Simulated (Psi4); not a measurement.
# UMP3/def2-SVP run of CH2F3Si (SMILES [CH2][Si](F)(F)F)

What is the energy change on altering one bond length of CH2F3Si at UMP3/def2-SVP? 

Program for the calculation: Psi4 1.11.

## 1. The structure to begin with

The species is CH2F3Si (7 atoms), meant as a doublet with charge 0. SMILES: `[CH2][Si](F)(F)F`. Geometry: relaxed at PBE0-D4/def2-TZVP.

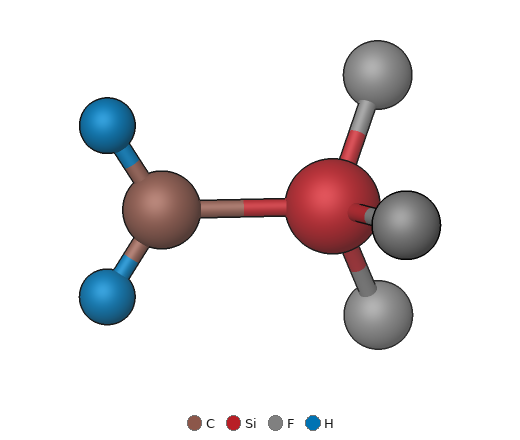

The structure, seen from a chosen angle (carbon brown, silicon red, fluorine grey, hydrogen blue).

## 2. The energy at UMP3/def2-SVP

Input file run.py:

```python
import psi4

psi4.set_memory(2200000000)
psi4.set_num_threads(1)
psi4.set_output_file('run.log', False)

mol = psi4.geometry("""
0 2
C
Si 1 1.811516
F 2 1.576555 1 111.05376
F 2 1.577975 3 106.80421 1 123.20232
F 2 1.576655 3 108.20302 4 114.51359
H 1 1.084033 2 122.16648 3 27.94633
H 1 1.084079 6 115.63589 2 -178.96505
symmetry c1
""")

psi4.set_options({
    'reference': 'uhf',
    'puream': True,
    'e_convergence': 1e-09,
    'd_convergence': 1e-08,
    'scf_type': 'pk',
    'num_frozen_docc': 9,
    'maxiter': 100,
    'mp_type': 'conv',
})

result, w = psi4.energy("mp3/def2-SVP", return_wfn=True)
print(f'mp3/def2-SVP energy: {result:.10f} Eh')
for k, v in sorted(psi4.core.scalar_variables().items()):
    print(f'{k:45s} {v:18.10f}')
```

The run is started by

```console
$ python run.py
```

run.log:

```text
h
    h
    h

    -----------------------------------------------------------------------

    Memory:     2.0 GiB
    Threads:    1
                ecpint, einsums, f̶o̶r̶t̶e̶, gauxc, gcp, g̶d̶m̶a̶, geometric, g̶p̶u̶_̶d̶f̶c̶c̶,
                i̶n̶t̶e̶g̶r̶a̶t̶o̶r̶x̶x̶, i̶p̶i̶, libefp, m̶d̶i̶, m̶p̶2̶d̶, m̶r̶c̶c̶, ooo,
                o̶p̶e̶n̶f̶e̶r̶m̶i̶o̶n̶p̶s̶i̶4̶, pcmsolver, p̶s̶i̶4̶f̶o̶c̶k̶c̶i̶, p̶s̶i̶x̶a̶s̶,
                p̶y̶e̶i̶n̶s̶u̶m̶s̶, r̶e̶s̶p̶, s̶i̶m̶i̶n̶t̶, s̶n̶s̶m̶p̶2̶,
                v̶2̶r̶d̶m̶_̶c̶a̶s̶s̶c̶f̶

   => Loading Basis Set <=

    Name: DEF2-SVP
    Role: ORBITAL
    Keyword: BASIS

         ---------------------------------------------------------
                                   SCF
                              UHF Reference
                        1 Threads,   2098 MiB Core
         ---------------------------------------------------------

  ==> Geometry <==

    Molecular point group: c1
    Full point group: C1

    Geometry (in Angstrom), charge = 0, multiplicity = 2:

       Center              X                  Y                   Z               Mass
    ------------   -----------------  -----------------  -----------------  -----------------
         C           -0.000269115245     0.000182394237    -1.878006728652    12.000000000000
         SI          -0.000269115245     0.000182394237    -0.066490728652    27.976926534650
         F           -0.000269115245    -1.471127726356     0.499876817262    18.998403162730
         F           -1.264245700065     0.723089489056     0.541599417554    18.998403162730
         F            1.265945865130     0.747213075936     0.503145798529    18.998403162730
         H           -0.430315437734    -0.810448034873    -2.455125445211     1.007825032230
         H            0.414013738012     0.818768117213    -2.455513793438     1.007825032230

  Running in c1 symmetry.

  Rotational constants: A =      0.13589  B =      0.12945  C =      0.12626 [cm^-1]
  Rotational constants: A =   4073.99863  B =   3880.88986  C =   3785.11753 [MHz]
  Nuclear repulsion =  252.903408551462348

  Charge       = 0
  Multiplicity = 2
  Electrons    = 49
  Nalpha       = 25
  Nbeta        = 24

  ==> Algorithm <==

  SCF Algorithm Type is PK.
  DIIS enabled.
  MOM disabled.
  Fractional occupation disabled.
  Guess Type is SAD.
  Energy threshold   = 1.00e-09
  Density threshold  = 1.00e-08
  Integral threshold = 1.00e-12

  ==> Primary Basis <==

  Basis Set: DEF2-SVP
    Blend: DEF2-SVP
    Number of shells: 38
    Number of basis functions: 84
    Number of Cartesian functions: 89
    Spherical Harmonics?: true
    Max angular momentum: 2

  ==> Integral Setup <==

  Using in-core PK algorithm.
   Calculation information:
      Number of atoms:                   7
      Number of AO shells:              38
      Number of primitives:             76
      Number of atomic orbitals:        89
      Number of basis functions:        84

      Integral cutoff                 1.00e-12
      Number of threads:                 1

  Performing in-core PK
  Using 12748470 doubles for integral storage.
  We computed 244248 shell quartets total.
  Whereas there are 274911 unique shell quartets.

  ==> DiskJK: Disk-Based J/K Matrices <==

    J tasked:                  Yes
    K tasked:                  Yes
    wK tasked:                  No
    Memory [MiB]:             1573
    Schwarz Cutoff:          1E-12

  Minimum eigenvalue in the overlap matrix is 1.3518440552E-02.
  Reciprocal condition number of the overlap matrix is 3.0029487775E-03.
    Using symmetric orthogonalization.

  ==> Pre-Iterations <==

  SCF Guess: Superposition of Atomic Densities via on-the-fly atomic UHF (no occupation information).

   -------------------------
    Irrep   Nso     Nmo
   -------------------------
     A         84      84
   -------------------------
    Total      84      84
   -------------------------

  ==> Iterations <==

                        Total Energy        Delta E     RMS |[F,P]|

   @UHF iter SAD:  -624.90921064317399   -6.24909e+02   0.00000e+00
   @UHF iter   1:  -625.99005905192030   -1.08085e+00   5.68160e-03 ADIIS/DIIS
   @UHF iter   2:  -626.05945711427785   -6.93981e-02   3.17147e-03 ADIIS/DIIS
   @UHF iter   3:  -626.08166214932805   -2.22050e-02   3.95766e-04 ADIIS/DIIS
   @UHF iter   4:  -626.08255228362339   -8.90134e-04   1.18842e-04 ADIIS/DIIS
   @UHF iter   5:  -626.08266726003308   -1.14976e-04   5.68678e-05 DIIS
   @UHF iter   6:  -626.08270921777853   -4.19577e-05   2.29826e-05 DIIS
   @UHF iter   7:  -626.08271691490950   -7.69713e-06   6.46071e-06 DIIS
   @UHF iter   8:  -626.08271750500990   -5.90100e-07   1.41389e-06 DIIS
   @UHF iter   9:  -626.08271752713483   -2.21249e-08   4.90236e-07 DIIS
   @UHF iter  10:  -626.08271752919450   -2.05966e-09   2.23405e-07 DIIS
   @UHF iter  11:  -626.08271752957160   -3.77099e-10   7.58956e-08 DIIS
   @UHF iter  12:  -626.08271752963276   -6.11635e-11   2.52912e-08 DIIS
   @UHF iter  13:  -626.08271752964015   -7.38964e-12   6.48613e-09 DIIS
  Energy and wave function converged.

  ==> Post-Iterations <==

   @Spin Contamination Metric:   8.917992110E-03
   @S^2 Expected:                7.500000000E-01
   @S^2 Observed:                7.589179921E-01
   @S   Expected:                5.000000000E-01
   @S   Observed:                5.000000000E-01

    Orbital Energies [Eh]
    ---------------------

    Alpha Occupied:

       1A    -68.892811     2A    -26.305105     3A    -26.304926
       4A    -26.303128     5A    -11.276140     6A     -6.249061
       7A     -4.362712     8A     -4.362697     9A     -4.359515
      10A     -1.612631    11A     -1.582246    12A     -1.580537
      13A     -0.982966    14A     -0.815430    15A     -0.748185
      16A     -0.747360    17A     -0.722556    18A     -0.696396
      19A     -0.695042    20A     -0.669944    21A     -0.667265
      22A     -0.650546    23A     -0.615136    24A     -0.566681
      25A     -0.439162

    Alpha Virtual:

      26A      0.164490    27A      0.208310    28A      0.233839
      29A      0.251622    30A      0.265586    31A      0.329581
      32A      0.414853    33A      0.567390    34A      0.583506
      35A      0.594729    36A      0.608516    37A      0.655290
      38A      0.693841    39A      0.727757    40A      0.748808
      41A      0.860689    42A      0.891953    43A      0.940625
      44A      1.057023    45A      1.089546    46A      1.104923
      47A      1.402389    48A      1.468946    49A      1.471812
      50A      1.507483    51A      1.510791    52A      1.538860
      53A      1.545630    54A      1.667589    55A      1.671713
      56A      1.730130    57A      1.748105    58A      1.854878
      59A      1.904225    60A      1.979936    61A      1.992664
      62A      2.138422    63A      2.197318    64A      2.269576
      65A      2.319602    66A      2.461244    67A      2.685789
      68A      3.130757    69A      3.202194    70A      3.372209
      71A      3.410022    72A      3.411236    73A      3.419146
      74A      3.419679    75A      3.419861    76A      3.428792
      77A      3.466606    78A      3.477421    79A      3.612460
      80A      3.702026    81A      3.716144    82A      3.847578
      83A      4.018143    84A      4.025241

    Beta Occupied:

       1A    -68.893319     2A    -26.305006     3A    -26.304775
       4A    -26.302451     5A    -11.253293     6A     -6.249908
       7A     -4.363035     8A     -4.362558     9A     -4.360988
      10A     -1.611873    11A     -1.581957    12A     -1.579147
      13A     -0.900315    14A     -0.809626    15A     -0.748188
      16A     -0.744637    17A     -0.718348    18A     -0.694857
      19A     -0.693093    20A     -0.669023    21A     -0.664312
      22A     -0.649569    23A     -0.601349    24A     -0.545324

    Beta Virtual:

      25A      0.058659    26A      0.176514    27A      0.210573
      28A      0.238750    29A      0.255753    30A      0.306027
      31A      0.335994    32A      0.427145    33A      0.579701
      34A      0.582768    35A      0.597098    36A      0.624447
      37A      0.657650    38A      0.742671    39A      0.775886
      40A      0.820414    41A      0.884912    42A      0.906685
      43A      0.943356    44A      1.060851    45A      1.092220
      46A      1.120985    47A      1.442198    48A      1.469701
      49A      1.477569    50A      1.508632    51A      1.515413
      52A      1.539454    53A      1.546134    54A      1.671104
      55A      1.671941    56A      1.750135    57A      1.760769
      58A      1.853507    59A      1.915558    60A      1.980125
      61A      1.995665    62A      2.141771    63A      2.258808
      64A      2.277269    65A      2.371771    66A      2.513016
      67A      2.698384    68A      3.143525    69A      3.211816
      70A      3.372456    71A      3.410376    72A      3.411639
      73A      3.419748    74A      3.420156    75A      3.420226
      76A      3.429412    77A      3.467732    78A      3.478156
      79A      3.612844    80A      3.702901    81A      3.716854
      82A      3.848026    83A      4.018948    84A      4.025438

    Final Occupation by Irrep:
              A
    DOCC [    24 ]
    SOCC [     1 ]
    NA   [    25 ]
    NB   [    24 ]

  @UHF Final Energy:  -626.08271752964015

   => Energetics <=

    Nuclear Repulsion Energy =            252.9034085514623484
    One-Electron Energy =               -1374.1571228702591725
    Two-Electron Energy =                 495.1709967891567885
    Total Energy =                       -626.0827175296401492

  UHF NO Occupations:
  HONO-2 :   23  A 1.9991923
  HONO-1 :   24  A 1.9969374
  HONO-0 :   25  A 1.0000000
  LUNO+0 :   26  A 0.0030626
  LUNO+1 :   27  A 0.0008077
  LUNO+2 :   28  A 0.0005682
  LUNO+3 :   29  A 0.0000211

Computation Completed

Properties will be evaluated at   0.000000,   0.000000,   0.000000 [a0]

Properties computed using the SCF density matrix

 Multipole Moments:

 ------------------------------------------------------------------------------------
     Multipole            Electronic (a.u.)      Nuclear  (a.u.)        Total (a.u.)
 ------------------------------------------------------------------------------------

 L = 1.  Multiply by 2.5417464519 to convert [e a0] to [Debye]
 Dipole X            :          0.0125590           -0.0166382           -0.0040792
 Dipole Y            :         -0.0069763            0.0085822            0.0016060
 Dipole Z            :          5.0358504           -6.0621498           -1.0262993
 Magnitude           :                                                    1.0263087

 ------------------------------------------------------------------------------------

	total time  =          1 seconds =       0.02 minutes
 MINTS: Wrapper to libmints.

   Calculation information:
      Number of threads:                 1
      Number of atoms:                   7
      Number of AO shells:              38
      Number of SO shells:              38
      Number of primitives:             76
      Number of atomic orbitals:        89
      Number of basis functions:        84

      Number of irreps:                  1
      Integral cutoff                 1.00e-12
      Number of functions per irrep: [  84 ]

 OEINTS: Overlap, kinetic, potential, dipole, and quadrupole integrals
         stored in file 35.

      Computing two-electron integrals...done
      Computed 5313830 non-zero two-electron integrals.
        Stored in file 33.

  Module OCC Options:
  ----------------------------------------------------------------------------
  ACTIVE                        => (empty)
  BASIS_RELATIVISTIC            => (empty)
  BENCH                         => (empty)
  CACHELEVEL                    => (empty)
  CCL_ENERGY                    => (empty)
  CC_MAXITER                    => (empty)
  CC_TYPE                       => (empty)
  CEPA_OS_SCALE                 => (empty)
  CEPA_SOS_SCALE                => (empty)
  CEPA_SS_SCALE                 => (empty)
  CEPA_TYPE                     => (empty)
  CI_TYPE                       => (empty)
  CUBEPROP_BASIS_FUNCTIONS      => (empty)
  CUBEPROP_FILEPATH             => (empty)
  CUBEPROP_ISOCONTOUR_THRESHOLD => (empty)
  CUBEPROP_ORBITALS             => (empty)
  CUBEPROP_TASKS                => (empty)
  CUBIC_BASIS_TOLERANCE         => (empty)
  CUBIC_BLOCK_MAX_POINTS        => (empty)
  CUBIC_GRID_OVERAGE            => (empty)
  CUBIC_GRID_SPACING            => (empty)
  CUTOFF                        => (empty)
  DDX                           => (empty)
  DEBUG                         => (empty)
  DERTYPE                       => (empty)
  DF_BASIS_CC                   => (empty)
  DIE_IF_NOT_CONVERGED          => (empty)
  DIIS_MAX_VECS                 => (empty)
  DIIS_MIN_VECS                 => (empty)
  DKH_ORDER                     => (empty)
  DOCC                          => (empty)
  DO_DIIS                       => (empty)
  DO_LEVEL_SHIFT                => (empty)
  DO_SCS                        => (empty)
  DO_SOS                        => (empty)
  E3_SCALE                      => (empty)
  EA_POLES                      => (empty)
  EKT_EA                        => (empty)
  EKT_IP                        => (empty)
  EP_EA_POLES                   => (empty)
  EP_IP_POLES                   => (empty)
  EP_MAXITER                    => (empty)
  EXTERNAL_POTENTIAL_SYMMETRY   => (empty)
  E_CONVERGENCE                 => 1e-09           !
  FREEZE_CORE                   => (empty)
  FREEZE_CORE_POLICY            => (empty)
  FROZEN_DOCC                   => (empty)
  FROZEN_UOCC                   => (empty)
  INTEGRAL_PACKAGE              => (empty)
  IP_POLES                      => (empty)
  LEVEL_SHIFT                   => (empty)
  LITERAL_CFOUR                 => (empty)
  LS_THC_BASIS_TOLERANCE        => (empty)
  LS_THC_DF                     => (empty)
  LS_THC_PRUNING_SCHEME         => (empty)
  LS_THC_RADIAL_POINTS          => (empty)
  LS_THC_SPHERICAL_POINTS       => (empty)
  LS_THC_S_EPSILON              => (empty)
  LS_THC_WEIGHTS_TOLERANCE      => (empty)
  MAT_NUM_COLUMN_PRINT          => (empty)
  MAX_MOGRAD_CONVERGENCE        => (empty)
  MAX_RADIAL_MOMENT             => (empty)
  MBIS_D_CONVERGENCE            => (empty)
  MBIS_MAXITER                  => (empty)
  MBIS_PRUNING_SCHEME           => (empty)
  MBIS_RADIAL_POINTS            => (empty)
  MBIS_SPHERICAL_POINTS         => (empty)
  MOGRAD_DAMPING                => (empty)
  MOLDEN_WITH_VIRTUAL           => (empty)
  MO_MAXITER                    => (empty)
  MO_READ                       => (empty)
  MO_STEP_MAX                   => (empty)
  MO_WRITE                      => (empty)
  MP2_OS_SCALE                  => (empty)
  MP2_SOS_SCALE                 => (empty)
  MP2_SOS_SCALE2                => (empty)
  MP2_SS_SCALE                  => (empty)
  MP2_TYPE                      => (empty)
  MP_TYPE                       => CONV            !
  NAT_ORBS                      => (empty)
  NUM_FROZEN_DOCC               => 9               !
  NUM_FROZEN_UOCC               => (empty)
  NUM_GPUS                      => (empty)
  OCC_ORBS_PRINT                => (empty)
  OEPROP                        => (empty)
  OPT_METHOD                    => (empty)
  ORBITAL_OPTIMIZER_PACKAGE     => (empty)
  ORB_OPT                       => FALSE           !
  ORB_RESP_SOLVER               => (empty)
  ORTH_TYPE                     => (empty)
  OS_SCALE                      => (empty)
  PARENT_SYMMETRY               => (empty)
  PCG_BETA_TYPE                 => (empty)
  PCG_CONVERGENCE               => (empty)
  PCG_MAXITER                   => (empty)
  PCM                           => (empty)
  PE                            => (empty)
  PRINT                         => (empty)
  PRINT_NOONS                   => (empty)
  PROPERTIES                    => (empty)
  PROPERTIES_ORIGIN             => (empty)
  PUREAM                        => TRUE            !
  QC_MODULE                     => (empty)
  RAS1                          => (empty)
  RAS2                          => (empty)
  RAS3                          => (empty)
  RAS4                          => (empty)
  RELATIVISTIC                  => (empty)
  RELAXED                       => (empty)
  REMP_A                        => (empty)
  RESTRICTED_DOCC               => (empty)
  RESTRICTED_UOCC               => (empty)
  RMS_MOGRAD_CONVERGENCE        => (empty)
  R_CONVERGENCE                 => (empty)
  SCF_TYPE                      => PK              !
  SCREENING                     => (empty)
  SCS_TYPE                      => (empty)
  SOCC                          => (empty)
  SOS_TYPE                      => (empty)
  SPIN_SCALE_TYPE               => NONE            !
  SS_SCALE                      => (empty)
  SYMMETRIZE                    => (empty)
  TPDM_ABCD_TYPE                => (empty)
  WFN                           => (empty)
  WFN_TYPE                      => OMP3            !
  WRITER_FILE_LABEL             => (empty)
  ZORA_BASIS_TOLERANCE          => (empty)
  ZORA_NR_DEBUG                 => (empty)
  ZORA_PRUNING_SCHEME           => (empty)
  ZORA_RADIAL_POINTS            => (empty)
  ZORA_SPHERICAL_POINTS         => (empty)

 ==============================================================================
 ==============================================================================
 ==============================================================================

                             MP3

 ==============================================================================
 ==============================================================================
 ==============================================================================

	MO spaces per irreps...

	IRREP   FC   AOCC  BOCC  AVIR    BVIR  FV
	==========================================
	   A     9    16    15    59     60     0
	==========================================

	Computing MP2 energy using SCF MOs (Canonical MP2)...
	==============================================================================
	Nuclear Repulsion Energy (a.u.)    :   252.90340855146235
	SCF Energy (a.u.)                  :  -626.08271752964015
	REF Energy (a.u.)                  :  -626.08271752964015
	Alpha-Alpha Contribution (a.u.)    :    -0.10669718045870
	Alpha-Beta Contribution (a.u.)     :    -0.55005685749590
	Beta-Beta Contribution (a.u.)      :    -0.09495530179164
	Scaled_SS Correlation Energy (a.u.):    -0.06721749408345
	Scaled_OS Correlation Energy (a.u.):    -0.66006822899508
	SCS-MP2 Total Energy (a.u.)        :  -626.81000325271862
	SOS-MP2 Total Energy (a.u.)        :  -626.79779144438487
	SCSN-MP2 Total Energy (a.u.)       :  -626.43762589840082
	SCS-MP2-VDW Total Energy (a.u.)    :  -626.88761654836014
	SOS-PI-MP2 Total Energy (a.u.)     :  -626.85279713013438
	MP2 Correlation Energy (a.u.)      :    -0.75170933974624
	MP2 Total Energy (a.u.)            :  -626.83442686938645
	==============================================================================

	Computing MP3 energy using SCF MOs (Canonical MP3)...
	==============================================================================
	Nuclear Repulsion Energy (a.u.)    :   252.90340855146235
	SCF Energy (a.u.)                  :  -626.08271752964015
	REF Energy (a.u.)                  :  -626.08271752964015
	Alpha-Alpha Contribution (a.u.)    :    -0.09913277606590
	Alpha-Beta Contribution (a.u.)     :    -0.57878764931925
	Beta-Beta Contribution (a.u.)      :    -0.08658694471818
	MP2.5 Correlation Energy (a.u.)    :    -0.75810835492479
	MP2.5 Total Energy (a.u.)          :  -626.84082588456499
	SCS-MP3 Total Energy (a.u.)        :  -626.81320276030783
	3rd Order Energy (a.u.)            :    -0.01279803035698
	MP3 Correlation Energy (a.u.)      :    -0.76450737010332
	MP3 Total Energy (a.u.)            :  -626.84722489974342
	==============================================================================

	total time  =          5 seconds =       0.08 minutes
```

Run time: 8.7 s. Hardware: 1 thread of Intel Xeon 6975P-C (Granite Rapids), shared host; peak memory 0.49 GiB.

[end of part 1 of 2]
